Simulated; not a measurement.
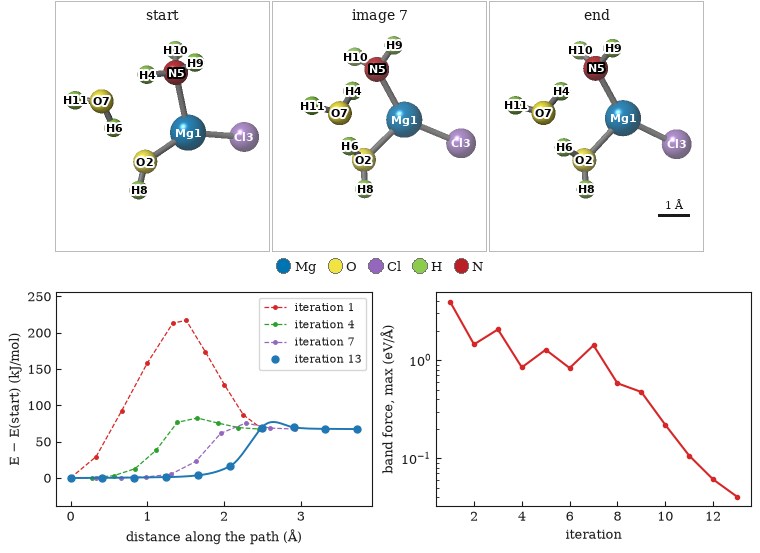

A nudged-elastic-band calculation for MgNH₆O₂Cl. Images are numbered from 0 (start) to 9 (end). The plot follows the band through its iterations. The picture is a ball-and-stick view, seen at a tilt.

The calculation used RKS BHLYP-D4/def2-SVP. Run with 8 movable images; no climbing image; force threshold 0.05 eV/Å; iteration limit 60; starting path through a guess of the saddle point.

Question: Judge this run.

Answer: The run is converged, with reservations. The band converged in 13 iterations. The largest component of the band force went from 3.9 to 0.041 eV/Å. No image climbed, so unless symmetry puts the highest image on the saddle point, the true maximum along this path can be higher. So low a barrier is close to what the force threshold can resolve. The first iteration put the highest image at 217.0 kJ/mol. Forward barrier 69.8 kJ/mol, backward barrier 2.4 kJ/mol, with image 7 at the top; the reaction energy is +67.4 kJ/mol. Images 6 and 7 are nearly level, so the maximum lies between them.

Cost: 4.1 min on 2 threads of Intel(R) Xeon(R) Platinum 8488C (Sapphire Rapids), with other jobs on the host, peak memory 0.25 GiB.
